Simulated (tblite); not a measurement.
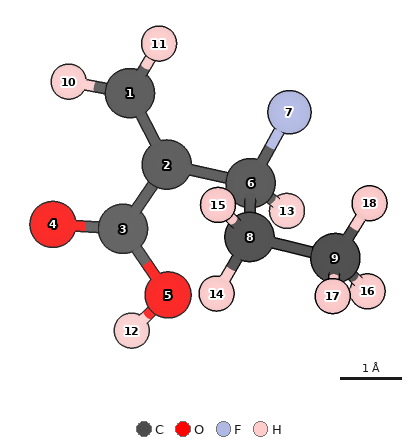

The input geometry (ball-and-stick view, seen at a tilt; atoms are numbered from 1 in the order of the input). Bond lengths as drawn: C–C 1.33 to 1.54 Å, C–F 1.38 Å, C–H 1.08 to 1.10 Å, C–O 1.23 to 1.34 Å and H–O 0.98 Å.

**Geometry relaxation of C₆H₉FO₂**

The run: geometry relaxation of C₆H₉FO₂, SMILES C=C(C(=O)O)[C@@H](F)CC. Method and program: GFN2-xTB geometry optimisation, gas phase (tblite 0.8.0).

Log:
```
step      E/eV     max force
  0    -824.09484    1.559
  1    -824.12025    1.690
  2    -824.14087    0.428
  3    -824.14607    0.290
  4    -824.15533    0.236
  5    -824.15976    0.214
  6    -824.16232    0.136
  7    -824.16333    0.082
  8    -824.16396    0.085
  9    -824.16450    0.056
 10    -824.16483    0.052
 11    -824.16517    0.043
 12    -824.16549    0.056
 13    -824.16581    0.050
 14    -824.16612    0.059
 15    -824.16646    0.060
 16    -824.16681    0.044
 17    -824.16717    0.043
 18    -824.16751    0.041
 19    -824.16784    0.051
 20    -824.16811    0.050
 21    -824.16829    0.034
 22    -824.16829    0.034
 23    -824.16836    0.024
 24    -824.16847    0.017
 25    -824.16851    0.017
 26    -824.16858    0.018
 27    -824.16863    0.017
 28    -824.16868    0.017
 29    -824.16873    0.019
 30    -824.16877    0.021
 31    -824.16880    0.020
 32    -824.16883    0.014
 33    -824.16887    0.016
 34    -824.16891    0.019
 35    -824.16895    0.020
 36    -824.16900    0.017
 37    -824.16905    0.018
 38    -824.16910    0.020
 39    -824.16915    0.018
 40    -824.16918    0.012
 41    -824.16920    0.013
 42    -824.16923    0.012
 43    -824.16926    0.016
 44    -824.16928    0.015
 45    -824.16930    0.007
 46    -824.16931    0.008
 47    -824.16932    0.011
 48    -824.16933    0.015
 49    -824.16935    0.015
 50    -824.16937    0.013
 51    -824.16938    0.013
 52    -824.16940    0.011
 53    -824.16941    0.013
 54    -824.16943    0.015
 55    -824.16945    0.011
 56    -824.16947    0.007
 57    -824.16948    0.007
 58    -824.16949    0.009
 59    -824.16951    0.013
 60    -824.16954    0.013
 61    -824.16957    0.015
 62    -824.16960    0.012
 63    -824.16962    0.009
 64    -824.16964    0.010
 65    -824.16967    0.011
 66    -824.16970    0.013
 67    -824.16973    0.011
 68    -824.16976    0.010
 69    -824.16978    0.009
 70    -824.16979    0.010
 71    -824.16981    0.008
 72    -824.16982    0.008
 73    -824.16983    0.009
 74    -824.16984    0.009
 75    -824.16986    0.008
 76    -824.16987    0.007
 77    -824.16988    0.006
 78    -824.16989    0.008
 79    -824.16989    0.008
 80    -824.16990    0.009
 81    -824.16991    0.007
 82    -824.16992    0.004
 83    -824.16992    0.004
```

Trajectory as extended XYZ (Å, eV, eV/Å), 12 frames, from step=0 to step=83:
```
18
Properties=species:S:1:pos:R:3:forces:R:3 step=0 energy=-824.09484
C    -1.2250    2.0737   -0.4220   -0.3690   0.2680   0.0970
C    -1.0300    0.7614   -0.2752   -0.1800   0.5390   0.0860
C    -2.1243   -0.0475    0.2953   -1.1160   0.4610   0.3000
O    -3.1858    0.3878    0.7278    1.4080  -0.4070  -0.5310
O    -1.8831   -1.3640    0.2737   -0.6620  -0.0760   0.3430
C     0.2425    0.0606   -0.6651    0.2860   0.1400   0.5640
F     1.0003    0.8795   -1.4718   -0.0430   0.1480  -0.2100
C     1.1201   -0.2973    0.5512   -0.0130  -0.1530   0.1820
C     2.3692   -1.0657    0.1292    0.1500   0.0220   0.0670
H    -2.1741    2.5492   -0.1337    0.6080  -0.4300  -0.1390
H    -0.4671    2.7158   -0.8435   -0.0460  -0.0760   0.0200
H    -2.6986   -1.7588    0.6517    0.4470  -0.2450  -0.1720
H     0.0191   -0.8261   -1.2526   -0.0440  -0.2790  -0.1360
H     0.5569   -0.9117    1.2616   -0.1000   0.1320  -0.1930
H     1.4213    0.6217    1.0679   -0.1390  -0.0440  -0.1730
H     2.0999   -1.9970   -0.3640   -0.0050   0.0170  -0.0120
H     2.9708   -1.3044    1.0095   -0.0860   0.0440  -0.1410
H     2.9790   -0.4709   -0.5517   -0.0980  -0.0590   0.0510
18
Properties=species:S:1:pos:R:3:forces:R:3 step=7 energy=-824.16333
C    -1.2157    2.0812   -0.4230    0.0260  -0.0670   0.0260
C    -1.0216    0.7730   -0.2622   -0.0460   0.0540  -0.0170
C    -2.1334   -0.0389    0.2935    0.0300  -0.0050   0.0510
O    -3.1617    0.4216    0.7174   -0.0480   0.0150   0.0090
O    -1.9040   -1.3627    0.2857    0.0620   0.0450  -0.0290
C     0.2514    0.0678   -0.6481   -0.0160  -0.0200  -0.0320
F     0.9846    0.8896   -1.4835    0.0280   0.0110  -0.0250
C     1.1206   -0.3011    0.5566    0.0070   0.0270   0.0020
C     2.3696   -1.0676    0.1329   -0.0230   0.0080   0.0060
H    -2.1554    2.5233   -0.1359    0.0280  -0.0020  -0.0080
H    -0.4604    2.7214   -0.8464   -0.0130  -0.0320   0.0250
H    -2.6769   -1.8251    0.6486    0.0280  -0.0010  -0.0120
H     0.0191   -0.8270   -1.2369   -0.0130  -0.0600  -0.0290
H     0.5267   -0.9036    1.2446   -0.0190   0.0240  -0.0240
H     1.4071    0.6257    1.0571    0.0040  -0.0030   0.0430
H     2.0992   -1.9961   -0.3656   -0.0090   0.0040   0.0180
H     2.9741   -1.3043    1.0049   -0.0010  -0.0020  -0.0100
H     2.9679   -0.4709   -0.5514   -0.0230   0.0060   0.0040
18
Properties=species:S:1:pos:R:3:forces:R:3 step=15 energy=-824.16646
C    -1.2099    2.0808   -0.4183    0.0170   0.0120  -0.0040
C    -1.0221    0.7728   -0.2651   -0.0210   0.0210  -0.0180
C    -2.1321   -0.0349    0.2967    0.0400  -0.0240   0.0370
O    -3.1623    0.4191    0.7232    0.0040  -0.0090  -0.0190
O    -1.8855   -1.3545    0.2869    0.0190  -0.0240  -0.0300
C     0.2493    0.0643   -0.6548   -0.0220   0.0140  -0.0140
F     0.9810    0.8813   -1.4962    0.0210   0.0160  -0.0120
C     1.1141   -0.2967    0.5559   -0.0060   0.0040   0.0060
C     2.3623   -1.0645    0.1357   -0.0140  -0.0040   0.0030
H    -2.1475    2.5258   -0.1297    0.0320   0.0130   0.0020
H    -0.4502    2.7146   -0.8413   -0.0090   0.0120   0.0090
H    -2.6521   -1.8330    0.6394   -0.0100  -0.0140   0.0220
H     0.0204   -0.8359   -1.2394   -0.0210  -0.0130   0.0120
H     0.5092   -0.8956    1.2361    0.0040  -0.0190   0.0120
H     1.4002    0.6254    1.0656   -0.0150   0.0160  -0.0120
H     2.0892   -1.9944   -0.3581    0.0010  -0.0020  -0.0010
H     2.9715   -1.3008    1.0043   -0.0080   0.0130   0.0050
H     2.9558   -0.4673   -0.5525   -0.0100  -0.0110   0.0030
18
Properties=species:S:1:pos:R:3:forces:R:3 step=22 energy=-824.16829
C    -1.2013    2.0870   -0.4154   -0.0010  -0.0060   0.0120
C    -1.0217    0.7769   -0.2723   -0.0070  -0.0100   0.0100
C    -2.1204   -0.0405    0.2969   -0.0250  -0.0130  -0.0190
O    -3.1541    0.4034    0.7254   -0.0040   0.0130   0.0070
O    -1.8662   -1.3596    0.2828   -0.0030  -0.0080  -0.0050
C     0.2449    0.0644   -0.6631    0.0070  -0.0090   0.0080
F     0.9812    0.8734   -1.5086    0.0050  -0.0100   0.0100
C     1.1023   -0.2933    0.5546    0.0040  -0.0030  -0.0050
C     2.3504   -1.0620    0.1393    0.0150   0.0000  -0.0030
H    -2.1311    2.5406   -0.1185   -0.0060   0.0070   0.0100
H    -0.4392    2.7181   -0.8369    0.0090   0.0100  -0.0090
H    -2.6293   -1.8422    0.6400    0.0210   0.0080   0.0050
H     0.0127   -0.8418   -1.2369   -0.0100   0.0110  -0.0190
H     0.4972   -0.8950    1.2332   -0.0020   0.0130  -0.0050
H     1.3837    0.6307    1.0637   -0.0050   0.0030  -0.0100
H     2.0787   -1.9945   -0.3500   -0.0030  -0.0120   0.0110
H     2.9623   -1.2901    1.0076   -0.0060  -0.0010   0.0160
H     2.9413   -0.4690   -0.5537    0.0110   0.0070  -0.0130
18
Properties=species:S:1:pos:R:3:forces:R:3 step=30 energy=-824.16877
C    -1.2008    2.0871   -0.4123   -0.0020   0.0040  -0.0010
C    -1.0231    0.7763   -0.2728   -0.0030  -0.0010   0.0010
C    -2.1236   -0.0406    0.2946   -0.0200  -0.0010  -0.0060
O    -3.1563    0.4036    0.7256    0.0200  -0.0020  -0.0020
O    -1.8685   -1.3593    0.2775    0.0100  -0.0120   0.0090
C     0.2436    0.0632   -0.6651   -0.0010   0.0020  -0.0010
F     0.9834    0.8733   -1.5065   -0.0090   0.0050  -0.0090
C     1.1021   -0.2937    0.5517    0.0040  -0.0030  -0.0020
C     2.3519   -1.0624    0.1403    0.0020  -0.0070   0.0000
H    -2.1297    2.5419   -0.1135    0.0010   0.0010   0.0060
H    -0.4389    2.7178   -0.8356    0.0050   0.0050   0.0040
H    -2.6243   -1.8445    0.6457    0.0000   0.0070  -0.0050
H     0.0083   -0.8389   -1.2444    0.0070   0.0000   0.0000
H     0.4979   -0.8924    1.2332   -0.0040   0.0020  -0.0010
H     1.3827    0.6328    1.0569   -0.0030   0.0020  -0.0050
H     2.0810   -1.9977   -0.3444   -0.0020  -0.0080   0.0020
H     2.9609   -1.2878    1.0117   -0.0030   0.0070   0.0070
H     2.9447   -0.4723   -0.5543   -0.0030  -0.0010   0.0020
18
Properties=species:S:1:pos:R:3:forces:R:3 step=37 energy=-824.16905
C    -1.2000    2.0877   -0.4088    0.0020  -0.0040   0.0060
C    -1.0244    0.7758   -0.2766    0.0000  -0.0050   0.0140
C    -2.1230   -0.0425    0.2915   -0.0090  -0.0080   0.0090
O    -3.1546    0.4008    0.7254   -0.0070   0.0080   0.0000
O    -1.8664   -1.3610    0.2774    0.0060  -0.0090   0.0010
C     0.2422    0.0636   -0.6704    0.0050  -0.0010  -0.0100
F     0.9786    0.8771   -1.5111    0.0150  -0.0010  -0.0090
C     1.1008   -0.2931    0.5467   -0.0030   0.0070  -0.0010
C     2.3512   -1.0651    0.1427   -0.0040   0.0080   0.0020
H    -2.1266    2.5436   -0.1049   -0.0050  -0.0030   0.0020
H    -0.4370    2.7192   -0.8287    0.0070   0.0060  -0.0010
H    -2.6217   -1.8451    0.6484    0.0060   0.0060  -0.0070
H     0.0091   -0.8376   -1.2511   -0.0010  -0.0100  -0.0040
H     0.4958   -0.8879    1.2310   -0.0080   0.0040  -0.0060
H     1.3816    0.6356    1.0474    0.0040   0.0040   0.0060
H     2.0834   -2.0050   -0.3354   -0.0030   0.0060   0.0090
H     2.9573   -1.2810    1.0188   -0.0030  -0.0020  -0.0050
H     2.9451   -0.4786   -0.5538   -0.0010  -0.0060  -0.0050
18
Properties=species:S:1:pos:R:3:forces:R:3 step=45 energy=-824.16930
C    -1.1978    2.0876   -0.4027    0.0000  -0.0010   0.0010
C    -1.0235    0.7748   -0.2776   -0.0020  -0.0040  -0.0060
C    -2.1218   -0.0446    0.2908    0.0020  -0.0030   0.0030
O    -3.1541    0.3982    0.7238    0.0010   0.0030  -0.0050
O    -1.8630   -1.3627    0.2788    0.0030  -0.0040  -0.0050
C     0.2427    0.0643   -0.6772    0.0010  -0.0030   0.0000
F     0.9784    0.8769   -1.5196   -0.0020   0.0020   0.0020
C     1.0993   -0.2892    0.5419    0.0010   0.0000   0.0020
C     2.3490   -1.0656    0.1455    0.0000   0.0010  -0.0010
H    -2.1240    2.5420   -0.0951    0.0000   0.0020   0.0040
H    -0.4346    2.7203   -0.8208    0.0000   0.0040  -0.0010
H    -2.6188   -1.8474    0.6477    0.0040   0.0020  -0.0020
H     0.0102   -0.8378   -1.2570   -0.0040  -0.0040   0.0040
H     0.4893   -0.8803    1.2249    0.0040   0.0020   0.0060
H     1.3807    0.6404    1.0410   -0.0010   0.0010   0.0010
H     2.0805   -2.0095   -0.3236   -0.0040   0.0000   0.0040
H     2.9542   -1.2740    1.0240    0.0000  -0.0030  -0.0020
H     2.9445   -0.4871   -0.5563   -0.0030   0.0010  -0.0040
18
Properties=species:S:1:pos:R:3:forces:R:3 step=52 energy=-824.16940
C    -1.1966    2.0877   -0.3998    0.0010   0.0030   0.0020
C    -1.0227    0.7745   -0.2794   -0.0020  -0.0020  -0.0040
C    -2.1203   -0.0459    0.2879   -0.0020   0.0020   0.0080
O    -3.1528    0.3970    0.7200   -0.0080  -0.0080  -0.0010
O    -1.8602   -1.3638    0.2765   -0.0020   0.0020  -0.0040
C     0.2427    0.0638   -0.6790    0.0030  -0.0010   0.0050
F     0.9780    0.8758   -1.5223   -0.0010  -0.0060   0.0000
C     1.0989   -0.2863    0.5416    0.0020   0.0000   0.0020
C     2.3470   -1.0656    0.1464   -0.0010  -0.0020  -0.0010
H    -2.1217    2.5413   -0.0878   -0.0040   0.0020  -0.0020
H    -0.4346    2.7220   -0.8174    0.0040   0.0030   0.0000
H    -2.6152   -1.8492    0.6457    0.0010   0.0010  -0.0020
H     0.0094   -0.8399   -1.2563    0.0060   0.0040   0.0020
H     0.4892   -0.8752    1.2270    0.0010   0.0040   0.0020
H     1.3800    0.6447    1.0382    0.0050   0.0000  -0.0040
H     2.0745   -2.0112   -0.3166    0.0010  -0.0030  -0.0030
H     2.9545   -1.2718    1.0238   -0.0010   0.0030   0.0000
H     2.9414   -0.4917   -0.5602   -0.0030  -0.0010  -0.0010
18
Properties=species:S:1:pos:R:3:forces:R:3 step=60 energy=-824.16954
C    -1.1955    2.0890   -0.3952   -0.0010   0.0010  -0.0020
C    -1.0236    0.7751   -0.2798    0.0120  -0.0020   0.0030
C    -2.1211   -0.0478    0.2849    0.0020   0.0060  -0.0100
O    -3.1563    0.3915    0.7144    0.0050  -0.0080   0.0000
O    -1.8568   -1.3649    0.2716   -0.0070   0.0080   0.0050
C     0.2422    0.0640   -0.6786    0.0050  -0.0040   0.0060
F     0.9778    0.8725   -1.5252   -0.0120   0.0000   0.0060
C     1.0998   -0.2824    0.5424   -0.0010   0.0060  -0.0020
C     2.3442   -1.0677    0.1466   -0.0070   0.0050   0.0020
H    -2.1201    2.5428   -0.0818   -0.0040   0.0010  -0.0030
H    -0.4329    2.7243   -0.8109    0.0020  -0.0040   0.0030
H    -2.6107   -1.8524    0.6398   -0.0060  -0.0080  -0.0010
H     0.0105   -0.8423   -1.2522   -0.0030   0.0060  -0.0020
H     0.4896   -0.8642    1.2337    0.0080   0.0040  -0.0050
H     1.3863    0.6508    1.0318    0.0030  -0.0010  -0.0010
H     2.0674   -2.0161   -0.3087    0.0050   0.0020   0.0060
H     2.9557   -1.2673    1.0228    0.0000  -0.0040  -0.0070
H     2.9347   -0.4989   -0.5674    0.0000  -0.0070   0.0020
18
Properties=species:S:1:pos:R:3:forces:R:3 step=67 energy=-824.16973
C    -1.1943    2.0901   -0.3876   -0.0010  -0.0030   0.0030
C    -1.0243    0.7754   -0.2772    0.0010   0.0000   0.0050
C    -2.1228   -0.0515    0.2792   -0.0030   0.0020  -0.0020
O    -3.1617    0.3837    0.7036   -0.0040  -0.0030   0.0020
O    -1.8539   -1.3679    0.2659   -0.0020   0.0050   0.0010
C     0.2416    0.0654   -0.6764   -0.0010   0.0060  -0.0080
F     0.9717    0.8720   -1.5290    0.0060   0.0080  -0.0040
C     1.1040   -0.2736    0.5426   -0.0010  -0.0020  -0.0050
C     2.3403   -1.0709    0.1474    0.0070  -0.0030   0.0000
H    -2.1197    2.5447   -0.0771    0.0030  -0.0030  -0.0030
H    -0.4274    2.7250   -0.7964   -0.0090  -0.0040   0.0030
H    -2.6077   -1.8605    0.6278   -0.0050   0.0050   0.0000
H     0.0079   -0.8422   -1.2469    0.0050  -0.0050   0.0050
H     0.4940   -0.8437    1.2432    0.0050  -0.0020   0.0070
H     1.4003    0.6628    1.0202   -0.0030  -0.0030  -0.0020
H     2.0572   -2.0250   -0.2912   -0.0110  -0.0010  -0.0020
H     2.9592   -1.2617    1.0200    0.0070   0.0010   0.0090
H     2.9270   -0.5156   -0.5798    0.0080   0.0000  -0.0050
18
Properties=species:S:1:pos:R:3:forces:R:3 step=75 energy=-824.16986
C    -1.1947    2.0897   -0.3817   -0.0010   0.0000  -0.0020
C    -1.0249    0.7747   -0.2751   -0.0010   0.0010   0.0010
C    -2.1251   -0.0538    0.2756    0.0010  -0.0010  -0.0010
O    -3.1667    0.3789    0.6960    0.0020   0.0030  -0.0010
O    -1.8542   -1.3696    0.2622   -0.0030  -0.0010   0.0000
C     0.2421    0.0667   -0.6755   -0.0050   0.0050  -0.0030
F     0.9682    0.8741   -1.5311    0.0040   0.0000  -0.0010
C     1.1086   -0.2677    0.5418   -0.0030   0.0030   0.0010
C     2.3397   -1.0735    0.1477    0.0020  -0.0010   0.0000
H    -2.1209    2.5443   -0.0738    0.0030  -0.0060   0.0030
H    -0.4265    2.7254   -0.7866   -0.0050   0.0010   0.0000
H    -2.6096   -1.8628    0.6197   -0.0040  -0.0010   0.0010
H     0.0099   -0.8430   -1.2432    0.0020   0.0010   0.0000
H     0.5005   -0.8308    1.2497   -0.0030  -0.0020   0.0030
H     1.4090    0.6711    1.0114    0.0060   0.0040   0.0010
H     2.0474   -2.0301   -0.2791    0.0020  -0.0060  -0.0020
H     2.9628   -1.2578    1.0188    0.0020  -0.0030   0.0050
H     2.9256   -0.5295   -0.5887    0.0010   0.0040  -0.0050
18
Properties=species:S:1:pos:R:3:forces:R:3 step=83 energy=-824.16992
C    -1.1960    2.0888   -0.3802    0.0000   0.0000   0.0010
C    -1.0247    0.7739   -0.2749    0.0000   0.0010   0.0030
C    -2.1263   -0.0545    0.2739    0.0020   0.0000   0.0010
O    -3.1681    0.3798    0.6923    0.0020   0.0010  -0.0010
O    -1.8575   -1.3707    0.2612    0.0010   0.0000  -0.0010
C     0.2435    0.0677   -0.6748   -0.0040   0.0000  -0.0010
F     0.9686    0.8754   -1.5312   -0.0010  -0.0010   0.0010
C     1.1113   -0.2652    0.5421   -0.0020   0.0000  -0.0010
C     2.3401   -1.0749    0.1475    0.0000  -0.0010   0.0010
H    -2.1228    2.5408   -0.0707    0.0000  -0.0020  -0.0010
H    -0.4293    2.7266   -0.7842   -0.0010   0.0000   0.0000
H    -2.6145   -1.8627    0.6173    0.0000   0.0020  -0.0010
H     0.0127   -0.8430   -1.2416    0.0000  -0.0010  -0.0020
H     0.5034   -0.8251    1.2528   -0.0010   0.0010   0.0000
H     1.4154    0.6741    1.0086    0.0010   0.0000  -0.0010
H     2.0457   -2.0327   -0.2756   -0.0010  -0.0010  -0.0010
H     2.9644   -1.2580    1.0181    0.0030   0.0010   0.0010
H     2.9252   -0.5341   -0.5922    0.0000   0.0010   0.0020
```

This output came from the following input.

The input:
```
{"job": {"xc": "GFN2-xTB", "basis": "xTB", "kind": "relax"}, "charge": 0, "multiplicity": 1}
C     -1.225000     2.073700    -0.422000
C     -1.030000     0.761400    -0.275200
C     -2.124300    -0.047500     0.295300
O     -3.185800     0.387800     0.727800
O     -1.883100    -1.364000     0.273700
C      0.242500     0.060600    -0.665100
F      1.000300     0.879500    -1.471800
C      1.120100    -0.297300     0.551200
C      2.369200    -1.065700     0.129200
H     -2.174100     2.549200    -0.133700
H     -0.467100     2.715800    -0.843500
H     -2.698600    -1.758800     0.651700
H      0.019100    -0.826100    -1.252600
H      0.556900    -0.911700     1.261600
H      1.421300     0.621700     1.067900
H      2.099900    -1.997000    -0.364000
H      2.970800    -1.304400     1.009500
H      2.979000    -0.470900    -0.551700
```

The first line tells a small driver script what to run in tblite; the rest is the geometry in Å.

Launch command:
```bash
OMP_NUM_THREADS=1 python <driver script> task.json out
```

Key numbers:

| quantity | value |
| --- | --- |
| outcome | converged |
| total energy | −824.1699 eV |
| hardware | 1 CPU thread, shared host |
| peak memory | 0.19 GiB |

Time and hardware: the GFN2-xTB geometry optimisation behind this (18 atoms in its input) took 0.49 s of wall time on one thread of Arm Neoverse V1. The machine was shared with other jobs.
